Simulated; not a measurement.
# CdHg3O4: what a guessed cell relaxes into, part 2 of 4

Where does this trial cell of CdHg3O4 go when cell and atoms are let free?

DFT PBE, scalar-relativistic, plane waves, PAW. The steps go on from the part before.

## Step 3: Coarse relaxation

The input, input.yaml:

```yaml
crystal:
  lattice:
    - [3.6834895, 0.0, 0.0]
    - [0.0, 3.6834895, 0.0]
    - [0.0, 0.0, 10.41848162]
  atoms:
    - { symbol: Cd, position: [0.0, 0.0, 0.0] }
    - { symbol: Hg, position: [0.5, 0.5, 0.25] }
    - { symbol: Hg, position: [0.0, 0.0, 0.5] }
    - { symbol: Hg, position: [0.5, 0.5, 0.75] }
    - { symbol: O, position: [0.0, 0.0, 0.25] }
    - { symbol: O, position: [0.5, 0.5, 0.5] }
    - { symbol: O, position: [0.0, 0.0, 0.75] }
    - { symbol: O, position: [0.5, 0.5, 0.0] }
basis:
  ecutwfc: 420
kpoints:
  mp_grid: { grid: [6, 6, 2] }
hamiltonian:
  xc: pbe
scf:
  occupations: { method: gaussian, width: 0.1 }
  lower_state_search: "off"
output:
  forces: true
  stress: true
  eigenvalues: true
relax:
  adjacent_minimum: "off"
  f_tol: 0.04
  max_steps: 70
  cell: { stress_tol: 0.4 }
```

Command:

```
$ dft run input.yaml --threads 1 --pin off --max-ram 2560MiB --backend cpu --events-out ev --progress --plain --runs-dir out
```

The log of the run:

```text
Warning: RAYON_NUM_THREADS=1 ignored (pool sized by the plan → 1); use --threads N
Engine: dft, aarch64-unknown-linux-gnu
Pseudopotentials: kind: paw
Pseudopotential: Cd, paw, valence charge 20, recommended cutoff 420 eV (normal), Cd.paw
Pseudopotential: Hg, paw, valence charge 20, recommended cutoff 420 eV (normal), Hg.paw
Pseudopotential: O, paw, valence charge 6, recommended cutoff 420 eV (normal), O.paw
Functional definition: PBE
  parameter kappa = 0.804
  parameter beta = 0.06672455060314922
  exchange = pbe_x(kappa = kappa, mu = beta*pi^2/3)
  correlation = pbe_c(beta = beta)
Crystal: 8 atoms, lattice volume = 141.359 Å³
Basis set: ecut = 420 eV, 2755 PW (Γ), exchange–correlation on 50×50×144 points (8 copies of the dense FFT grid, shifted against one another)
Bands: 63, of which v1, the nominal top of the filled ones, is band 52 counted from 1 (51 counted from 0)
Symmetry: 16 space group operations
Space group: P4/mmm (ITA 123), of the structure as read, at distance tolerance 5.2e-5 Å
k-points: 20 of 72
Non-local potential: Cd, projectors of the file, l = 0: 3, l = 1: 2, l = 2: 2, l = 3: 1
Non-local potential: Hg, projectors of the file, l = 0: 3, l = 1: 2, l = 2: 2, l = 3: 1
Non-local potential: O, projectors of the file, l = 0: 2, l = 1: 2, l = 2: 1
PAW form: soft (Blöchl's): semilocal exchange-correlation on the pseudo side does not see the compensation charge
PAW one-centre angular grid: Cd, 590 points (default); XC on 64 Gauss nodes
PAW one-centre angular grid: Hg, 590 points (default); XC on 64 Gauss nodes
PAW one-centre angular grid: O, 110 points (default); XC on 64 Gauss nodes
Initial density: superposition of atomic densities (neutral atoms: chi_scale 0, normalization atom), corrected by the library's trained network
Initial wavefunctions: pseudopotential atomic-orbital guess
Functional: x = pbe(κ = 0.804, μ = 0.2195149727645171), c = pbe(β = 0.06672455060314922)
SCF iter   1: F=—  HF=-51956.089055 eV  |F-HF|=—  |Δ(HF+E_count)|=         —  Δρ=2.79e-3  dr2=3.29e-2  ethr=1.77e-3  ⟨swp⟩=5.2  Hψ=4102  notcnv=0  defer=16
preconditioner: auto → LDOS  [insulator: Δε(μ)=0.166 eV  Ē_g=11.133 eV  σ=0.100 eV  W_gap=0.61  n_scr=48 (ndim 8)  ℏωp=26.5 eV  f_vac=0.026  D(μ)=2.65/eV (n_scr^D=18)  ε∞_Penn≈6.7  β→1.0]
SCF iter   2: F=—  HF=-51956.090162 eV  |F-HF|=—  |Δ(HF+E_count)|=   1.11e-3  Δρ=1.43e-3  dr2=5.58e-3  ethr=3.16e-5  ⟨swp⟩=2.3  Hψ=1832  notcnv=0  defer=25
SCF iter   3: F=—  HF=-51956.089496 eV  |F-HF|=—  |Δ(HF+E_count)|=   6.65e-4  Δρ=8.40e-4  dr2=1.60e-3  ethr=5.36e-6  ⟨swp⟩=2.0  Hψ=1895  notcnv=0  defer=25
SCF iter   4: F=—  HF=-51956.089144 eV  |F-HF|=—  |Δ(HF+E_count)|=   3.52e-4  Δρ=1.71e-4  dr2=8.75e-5  ethr=1.54e-6  ⟨swp⟩=2.0  Hψ=2086  notcnv=0  defer=21
SCF iter   5: F=—  HF=-51956.089078 eV  |F-HF|=—  |Δ(HF+E_count)|=   6.58e-5  Δρ=5.16e-5  dr2=5.26e-6  ethr=8.41e-8  ⟨swp⟩=1.8  Hψ=1223  notcnv=0  defer=21
SCF iter   6: F=—  HF=-51956.089079 eV  |F-HF|=—  |Δ(HF+E_count)|=   5.42e-7  Δρ=1.28e-5  dr2=2.34e-7  ethr=5.06e-9  ⟨swp⟩=2.1  Hψ=1402  notcnv=0  defer=21
SCF iter   7: F=-51956.089079 eV  HF=-51956.089079 eV  |F-HF|=1.80e-8  |Δ(HF+E_count)|=   1.59e-8  Δρ=3.99e-6  dr2=2.64e-8  ethr=9.62e-11  ⟨swp⟩=8.9  Hψ=5141  notcnv=0
SCF 1 converged in 7 iterations: F = -51956.089079 eV  dr2 = 2.64e-8
relax step   1: F+E_penalty+E_count = -51956.08907878 eV  Δ(F+E_penalty+E_count) = +0.000e0 eV  max|allowed force component| = 1.947e-1 eV/Å  Δτ_max = 0.0000 Å  P = -13.579 GPa  Ω = 141.359 Å³  (7 SCF iters, dr2 threshold 1.00e-7 eV, accepted)
Crystal: 8 atoms, lattice volume = 121.685 Å³
Basis set: ecut = 420 eV, 2381 PW (Γ), exchange–correlation on 50×50×144 points (8 copies of the dense FFT grid, shifted against one another)
Initial density: handed on by an earlier stage of this run
Initial wavefunctions: those handed on with the density
iter 1 solved again at ethr=2.11e-4 eV; its pass at ethr=3.10e-3 eV (dr2=2.19e-1 eV) is discarded
SCF iter   1: F=—  HF=-51957.364905 eV  |F-HF|=—  |Δ(HF+E_count)|=         —  Δρ=9.44e-3  dr2=2.16e-1  ethr=2.11e-4  ⟨swp⟩=1.4  Hψ=5265  notcnv=0
preconditioner: auto → Kerker (q_TF=auto, 2.658 Å⁻¹)  [metal: Δε(μ)=0.024 eV  Ē_g=12.002 eV  σ=0.100 eV  W_gap=0.13  n_scr=48 (ndim 8)  ℏωp=28.6 eV  f_vac=0.001  D(μ)=2.46/eV (n_scr^D=18)]
SCF iter   2: F=—  HF=-51957.347045 eV  |F-HF|=—  |Δ(HF+E_count)|=   1.79e-2  Δρ=5.39e-3  dr2=1.10e-1  ethr=2.07e-4  ⟨swp⟩=1.1  Hψ=1261  notcnv=0
SCF iter   3: F=—  HF=-51957.333186 eV  |F-HF|=—  |Δ(HF+E_count)|=   1.39e-2  Δρ=1.37e-3  dr2=2.61e-2  ethr=1.06e-4  ⟨swp⟩=1.0  Hψ=1300  notcnv=0
SCF iter   4: F=—  HF=-51957.330109 eV  |F-HF|=—  |Δ(HF+E_count)|=   3.08e-3  Δρ=8.88e-4  dr2=6.96e-3  ethr=2.51e-5  ⟨swp⟩=1.1  Hψ=1398  notcnv=0  defer=4
SCF iter   5: F=—  HF=-51957.328996 eV  |F-HF|=—  |Δ(HF+E_count)|=   1.11e-3  Δρ=4.71e-4  dr2=8.84e-4  ethr=6.69e-6  ⟨swp⟩=2.0  Hψ=1470  notcnv=0  defer=4
SCF iter   6: F=—  HF=-51957.328921 eV  |F-HF|=—  |Δ(HF+E_count)|=   7.51e-5  Δρ=1.72e-4  dr2=6.85e-5  ethr=8.50e-7  ⟨swp⟩=2.0  Hψ=1501  notcnv=0  defer=7
SCF iter   7: F=—  HF=-51957.329004 eV  |F-HF|=—  |Δ(HF+E_count)|=   8.29e-5  Δρ=5.04e-5  dr2=2.78e-6  ethr=6.58e-8  ⟨swp⟩=2.0  Hψ=1799  notcnv=0  defer=7
SCF iter   8: F=-51957.329006 eV  HF=-51957.329006 eV  |F-HF|=1.70e-7  |Δ(HF+E_count)|=   2.11e-6  Δρ=1.47e-5  dr2=3.13e-7  ethr=7.69e-10  ⟨swp⟩=9.0  Hψ=5503  notcnv=0
SCF 2 converged in 8 iterations: F = -51957.329006 eV  dr2 = 3.13e-7
relax step   2: F+E_penalty+E_count = -51957.32900578 eV  Δ(F+E_penalty+E_count) = -1.240e0 eV  max|allowed force component| = 1.954e-1 eV/Å  Δτ_max = 0.0226 Å  P = -4.016 GPa  Ω = 121.685 Å³  energy of the carried Pulay correction = +5.247e-2 eV  (8 SCF iters, dr2 threshold 8.00e-7 eV, accepted)
Crystal: 8 atoms, lattice volume = 114.835 Å³
Basis set: ecut = 420 eV, 2213 PW (Γ), exchange–correlation on 50×50×144 points (8 copies of the dense FFT grid, shifted against one another)
iter 1 solved again at ethr=3.54e-5 eV; its pass at ethr=3.10e-3 eV (dr2=3.68e-2 eV) is discarded
SCF iter   1: F=—  HF=-51957.413706 eV  |F-HF|=—  |Δ(HF+E_count)|=         —  Δρ=5.89e-3  dr2=3.63e-2  ethr=3.54e-5  ⟨swp⟩=1.7  Hψ=5332  notcnv=0
preconditioner: auto → Kerker (q_TF=auto, 2.684 Å⁻¹)  [metal: Δε(μ)=0.028 eV  Ē_g=12.368 eV  σ=0.100 eV  W_gap=0.16  n_scr=48 (ndim 8)  ℏωp=29.4 eV  f_vac=0.000  D(μ)=2.63/eV (n_scr^D=18)]
SCF iter   2: F=—  HF=-51957.408664 eV  |F-HF|=—  |Δ(HF+E_count)|=   5.04e-3  Δρ=3.05e-3  dr2=1.47e-2  ethr=3.49e-5  ⟨swp⟩=1.0  Hψ=1260  notcnv=0
SCF iter   3: F=—  HF=-51957.406378 eV  |F-HF|=—  |Δ(HF+E_count)|=   2.29e-3  Δρ=6.31e-4  dr2=3.16e-3  ethr=1.42e-5  ⟨swp⟩=1.3  Hψ=1270  notcnv=0
SCF iter   4: F=—  HF=-51957.406015 eV  |F-HF|=—  |Δ(HF+E_count)|=   3.63e-4  Δρ=3.32e-4  dr2=1.00e-3  ethr=3.03e-6  ⟨swp⟩=1.7  Hψ=1281  notcnv=0
SCF iter   5: F=—  HF=-51957.405868 eV  |F-HF|=—  |Δ(HF+E_count)|=   1.47e-4  Δρ=2.03e-4  dr2=2.50e-4  ethr=9.62e-7  ⟨swp⟩=1.2  Hψ=1265  notcnv=0
SCF iter   6: F=—  HF=-51957.405859 eV  |F-HF|=—  |Δ(HF+E_count)|=   9.26e-6  Δρ=8.22e-5  dr2=2.67e-5  ethr=2.40e-7  ⟨swp⟩=1.7  Hψ=1343  notcnv=0  defer=1
SCF iter   7: F=—  HF=-51957.405861 eV  |F-HF|=—  |Δ(HF+E_count)|=   2.72e-6  Δρ=2.72e-5  dr2=1.46e-6  ethr=2.56e-8  ⟨swp⟩=2.2  Hψ=1686  notcnv=0  defer=1
SCF iter   8: F=-51957.405862 eV  HF=-51957.405862 eV  |F-HF|=1.57e-7  |Δ(HF+E_count)|=   5.14e-7  Δρ=8.04e-6  dr2=2.41e-7  ethr=7.69e-10  ⟨swp⟩=6.5  Hψ=4566  notcnv=0
SCF 3 converged in 8 iterations: F = -51957.405862 eV  dr2 = 2.41e-7
relax step   3: F+E_penalty+E_count = -51957.40586164 eV  Δ(F+E_penalty+E_count) = -7.686e-2 eV  max|allowed force component| = 4.631e-2 eV/Å  Δτ_max = 0.0439 Å  P = +2.320 GPa  Ω = 114.835 Å³  energy of the carried Pulay correction = +7.264e-2 eV  (8 SCF iters, dr2 threshold 8.00e-7 eV, accepted)
[... 12 lines left out ...]
relax step   4: F+E_penalty+E_count = -51957.41561107 eV  Δ(F+E_penalty+E_count) = -9.749e-3 eV  max|allowed force component| = 3.587e-2 eV/Å  Δτ_max = 0.0088 Å  P = -0.013 GPa  Ω = 117.093 Å³  energy of the carried Pulay correction = +6.587e-2 eV  (7 SCF iters, dr2 threshold 8.00e-7 eV, accepted)
[... 11 lines left out ...]
relax step   5: F+E_penalty+E_count = -51957.38841576 eV  Δ(F+E_penalty+E_count) = +2.720e-2 eV  max|allowed force component| = 3.575e-2 eV/Å  Δτ_max = 0.0000 Å  P = -0.443 GPa  Ω = 117.093 Å³  stress off target by 4.72e-1 GPa  SCF on the basis re-selected at this cell (its energy is not comparable with the rows above)  (6 SCF iters)
[... 11 lines left out ...]
relax step   6: F+E_penalty+E_count = -51957.39051000 eV  Δ(F+E_penalty+E_count) = -2.094e-3 eV  max|allowed force component| = 5.499e-3 eV/Å  Δτ_max = 0.0059 Å  P = +0.015 GPa  Ω = 116.650 Å³  energy of the carried Pulay correction = +1.226e-3 eV  (6 SCF iters, dr2 threshold 5.58e-7 eV, accepted)
iter 1 solved again at ethr=9.81e-8 eV; its pass at ethr=3.10e-3 eV (dr2=1.02e-4 eV) is discarded
SCF iter   1: F=—  HF=-51957.389473 eV  |F-HF|=—  |Δ(HF+E_count)|=         —  Δρ=3.03e-5  dr2=5.50e-7  ethr=9.81e-8  ⟨swp⟩=3.0  Hψ=7047  notcnv=0
preconditioner: auto → Kerker (q_TF=auto, 2.677 Å⁻¹)  [metal: Δε(μ)=0.027 eV  Ē_g=12.248 eV  σ=0.100 eV  W_gap=0.15  n_scr=48 (ndim 8)  ℏωp=29.2 eV  f_vac=0.002  D(μ)=2.53/eV (n_scr^D=18)]
SCF iter   2: F=—  HF=-51957.389249 eV  |F-HF|=—  |Δ(HF+E_count)|=   2.24e-4  Δρ=1.55e-5  dr2=3.33e-7  ethr=5.29e-10  ⟨swp⟩=2.0  Hψ=2184  notcnv=0
SCF iter   3: F=—  HF=-51957.389249 eV  |F-HF|=—  |Δ(HF+E_count)|=   8.76e-8  Δρ=4.28e-6  dr2=1.54e-7  ethr=3.20e-10  ⟨swp⟩=1.0  Hψ=1260  notcnv=0
SCF iter   4: F=—  HF=-51957.389249 eV  |F-HF|=—  |Δ(HF+E_count)|=   4.23e-9  Δρ=2.14e-6  dr2=6.18e-8  ethr=1.48e-10  ⟨swp⟩=1.0  Hψ=1260  notcnv=0
SCF iter   5: F=—  HF=-51957.389249 eV  |F-HF|=—  |Δ(HF+E_count)|=   8.11e-9  Δρ=1.26e-6  dr2=8.90e-9  ethr=5.94e-11  ⟨swp⟩=1.4  Hψ=1273  notcnv=0
SCF iter   6: F=-51957.389249 eV  HF=-51957.389249 eV  |F-HF|=3.35e-10  |Δ(HF+E_count)|=  9.90e-10  Δρ=6.56e-7  dr2=9.21e-10  ethr=4.92e-12  ⟨swp⟩=3.8  Hψ=3236  notcnv=0
SCF 7 converged in 6 iterations: F = -51957.389249 eV  dr2 = 9.21e-10
relax step   7: F+E_penalty+E_count = -51957.38924866 eV  Δ(F+E_penalty+E_count) = +1.261e-3 eV  max|allowed force component| = 5.536e-3 eV/Å  Δτ_max = 0.0000 Å  P = +0.004 GPa  Ω = 116.650 Å³  stress off target by 1.02e-1 GPa  SCF on the basis re-selected at this cell (its energy is not comparable with the rows above)  (6 SCF iters)
basis re-selected at this cell: Δ(F+E_penalty+E_count) = +1.261e-3 eV, ΔP = -0.012 GPa vs the last step (what re-selecting the basis moved, of the pressure what is left beyond the Pulay correction that the steps carried, after the strain that the cell walked since its last selection, with what the two solves' SCF thresholds leave and, on support functions, any second-order correction that the steps lacked; it is no measure of the basis error at this ecutwfc). This SCF's stress stands 1.02e-1 GPa from its target on what of the cell is left free (relax.cell.stress_tol is 4.00e-1 GPa) and its largest allowed force component is 5.54e-3 eV/Å (relax.f_tol is 4.00e-2 eV/Å): within both
SCF converged after 6 iterations
Free energy (F): -51957.389249 eV
Harris-Foulkes:  -51957.389249 eV  (|F-HF|=3.35e-10)
Internal energy: -51957.376610 eV  (E = F + TS)
E sigma→0 (E₀):  -51957.382929 eV
Entropy (-TS):   -0.012639 eV (-1.580 meV/atom)
Fermi energy:    12.445241 eV
--- Per-component energies (eV) ---
  E_band       = -1501.208936
  E_kinetic    = 3000.513005
  E_local      = -11265.141480  (includes V_loc(G=0)·N_el)
  E_nonlocal   = 454.757338
  E_hartree    = 4844.511141
  E_xc         = -1126.100937
  E_vxc        = -1375.939833  (∫ρ·V_xc dr)
  E_paw        = -34548.621289  (= ΣΔE_a)
  E_vpaw       = -2004.430748  (= ΣTr[D̂ρ^β])
  E_aug_tail   = 0.011579  (compensation charges beyond the density's cutoff)
  E_ewald      = -13317.305967
  E_smearing   = -0.012639  (= −TS)
  E_closure    = -0.000000  (closes the sum)
  Σ components = -51957.389249   (vs F -51957.389249, Δ=0.00e0)
--- Forces (eV/Å), atoms counted from 1 ---
  atom   1  Cd     0.00000000     0.00000000     0.00000000
  atom   2  Hg     0.00000000    -0.00000000     0.00279716
  atom   3  Hg     0.00000000    -0.00000000     0.00000000
  atom   4  Hg    -0.00000000     0.00000000    -0.00279716
  atom   5  O     -0.00000000     0.00000000    -0.00553583
  atom   6  O     -0.00000000     0.00000000     0.00000000
  atom   7  O      0.00000000    -0.00000000     0.00553583
  atom   8  O     -0.00000000    -0.00000000     0.00000000
  max |Σ_I F_I| component: 8.02e-28 eV/Å
--- Stress (GPa, compression-positive) ---
       -0.045180       0.000000      -0.000000
        0.000000      -0.045180       0.000000
       -0.000000       0.000000       0.101741
  P = ⅓ Tr σ = 0.0038 GPa (0.038 kbar)
--- Band table (eV; the first three rows and the last of 20) ---
  k-point 0: bands = ["-100.8792", "-100.8494", "-100.8494", "-88.4153", "-49.5072", "-49.5072", "-49.5003", "-49.3878", "-49.3878", "-49.3864", "-49.3587", "-49.3579", "-49.3518", "-49.3518", "-49.3517", "-49.3517", "-5.0941", "-4.7585", "-4.7522", "-4.4180", "5.2213", "5.3518", "5.5881", "5.5881", "5.7389", "6.0899", "6.3114", "6.5158", "6.7005", "6.8753", "6.9190", "6.9190", "7.0835", "7.0835", "7.2323", "7.3676", "7.4654", "7.5307", "7.5307", "7.5878", "8.1259", "9.0232", "9.1020", "9.8134", "9.8134", "10.2570", "10.3931", "10.3931", "10.4389", "10.4389", "10.6283", "10.7773", "10.7773", "13.4689", "14.4370", "15.0874", "19.6548", "21.6171", "21.7450", "23.4763", "24.1739", "24.1739", "24.4920"]
  k-point 1: bands = ["-100.8792", "-100.8494", "-100.8494", "-88.4153", "-49.5072", "-49.5072", "-49.5003", "-49.3878", "-49.3878", "-49.3864", "-49.3585", "-49.3580", "-49.3518", "-49.3518", "-49.3517", "-49.3517", "-5.0333", "-4.9119", "-4.6652", "-4.4135", "5.2216", "5.4582", "5.5877", "5.5877", "5.7390", "6.3008", "6.5380", "6.5734", "6.6679", "6.6887", "6.7150", "6.8786", "6.8786", "7.2063", "7.2063", "7.2294", "7.3746", "7.4301", "7.4301", "7.4613", "8.6893", "8.9703", "9.1109", "9.4995", "9.9946", "9.9946", "10.1442", "10.1442", "10.5086", "10.5086", "10.7923", "10.7923", "12.4449", "12.6100", "14.0608", "15.2146", "19.5400", "20.1232", "23.4770", "24.1674", "24.1674", "24.3742", "24.4330"]
  k-point 2: bands = ["-100.8791", "-100.8494", "-100.8494", "-88.4153", "-49.5084", "-49.5071", "-49.5002", "-49.3896", "-49.3876", "-49.3862", "-49.3584", "-49.3580", "-49.3535", "-49.3535", "-49.3517", "-49.3516", "-4.9907", "-4.6833", "-4.6792", "-4.3742", "5.2369", "5.3285", "5.3918", "5.5545", "5.5812", "6.1118", "6.2611", "6.4531", "6.5798", "6.6530", "6.7379", "6.7909", "6.9030", "6.9711", "7.0890", "7.0989", "7.1524", "7.3145", "7.4179", "7.5464", "8.5374", "8.6810", "8.7560", "9.2160", "9.6376", "10.4907", "10.6301", "10.9463", "10.9615", "11.0973", "11.1362", "11.2539", "12.2319", "14.1930", "14.6840", "15.5015", "19.7390", "20.6917", "20.8277", "21.4904", "23.0281", "23.2229", "24.0286"]
  k-point 19: bands = ["-100.8790", "-100.8492", "-100.8492", "-88.4150", "-49.5116", "-49.5116", "-49.4996", "-49.3943", "-49.3943", "-49.3848", "-49.3583", "-49.3583", "-49.3582", "-49.3582", "-49.3577", "-49.3577", "-4.6364", "-4.5254", "-4.5091", "-4.2766", "5.3059", "5.3059", "5.5468", "5.9267", "6.0300", "6.3218", "6.3218", "6.8139", "6.8139", "6.8245", "6.9082", "6.9264", "7.0536", "7.0536", "7.6616", "7.7006", "7.7099", "7.7100", "7.7383", "7.7557", "8.6097", "8.6097", "8.8691", "8.8691", "9.6403", "9.6403", "9.9244", "9.9244", "10.0198", "10.0477", "10.0789", "10.1987", "14.1247", "14.3720", "14.4914", "16.4095", "19.6720", "19.6720", "20.0280", "20.0280", "21.7828", "21.7828", "21.8376"]
--- Relaxed structure (5 steps of the walk, 5 accepted, 2 SCFs on fresh bases) ---
  F+E_penalty+E_count = -51957.38924866 eV   max|allowed force component| = 5.536e-3 eV/Å   (the final SCF, on the basis selected at the relaxed cell)
  cell:  # Å, volume = 116.6497 Å³
    - [3.454114969205708, 2.723676247142298e-34, 2.139212675511783e-33]
    - [-2.723676247142298e-34, 3.454114969205708, -1.089469459856886e-33]
    - [7.591351307209683e-33, -3.081484973167507e-33, 9.777100299016515]
  atoms:
    - { symbol: Cd, position: [-1.487881437261636e-32, 3.988043892443826e-34, -1.248783320292123e-19] }
    - { symbol: Hg, position: [0.5, 0.5, 0.24735261619529578] }
    - { symbol: Hg, position: [2.057722047046639e-33, 4.508345630668046e-34, 0.5] }
    - { symbol: Hg, position: [0.5, 0.5, 0.7526473838047044] }
    - { symbol: O, position: [6.838471650818962e-33, 4.510388031995717e-34, 0.2424250581507746] }
    - { symbol: O, position: [0.5, 0.5, 0.5] }
    - { symbol: O, position: [7.309040689710976e-33, 4.510388031995717e-34, 0.7575749418492254] }
    - { symbol: O, position: [0.5, 0.5, -1.2487833202921227e-19] }
```

Run time: 70 s. Hardware: 1 thread of Arm Neoverse V1, shared host; peak memory 0.47 GiB.

Step by step:

```
step  E - E(step 1) (eV/cell)  largest force component (eV/Å)  pressure (GPa)  volume (Å³)
   1                   0.0000                          0.1947          -13.58       141.36
   2                  -1.2399                          0.1954           -4.02       121.68
   3                  -1.3168                          0.0463            2.32       114.84
   4                  -1.3265                          0.0359           -0.01       117.09
   5                  -1.2993                          0.0358           -0.44       117.09
   6                  -1.3014                          0.0055            0.02       116.65
   7                  -1.3002                          0.0055            0.00       116.65
```

Step 1 is the start. Steps 5, 7 each repeat the geometry before them on a plane-wave basis chosen anew, so the energy can jump there without any move.

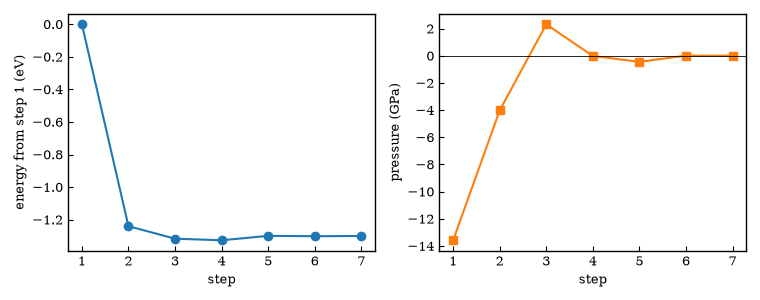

Energy and pressure along the relaxation.

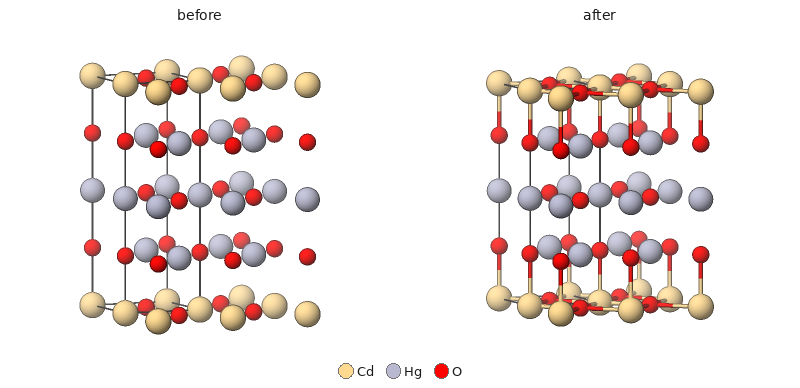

The structure before (left) and after (right) the relaxation, drawn at the same scale.

|  | before | after | change |
| --- | --- | --- | --- |
| a (Å) | 3.683 | 3.454 | -6.2 % |
| b (Å) | 3.683 | 3.454 | -6.2 % |
| c (Å) | 10.418 | 9.777 | -6.2 % |
| volume (Å³/atom) | 17.67 | 14.58 | -17.5 % |
| shortest distance (Å) | 2.605 | 2.370 | -9.0 % |
| space group (0.01 Å) | P4/mmm | P4/mmm | same |

The run keeps the 16 symmetry operations of the start, so it could not have lowered the symmetry.

[end of part 2 of 4]
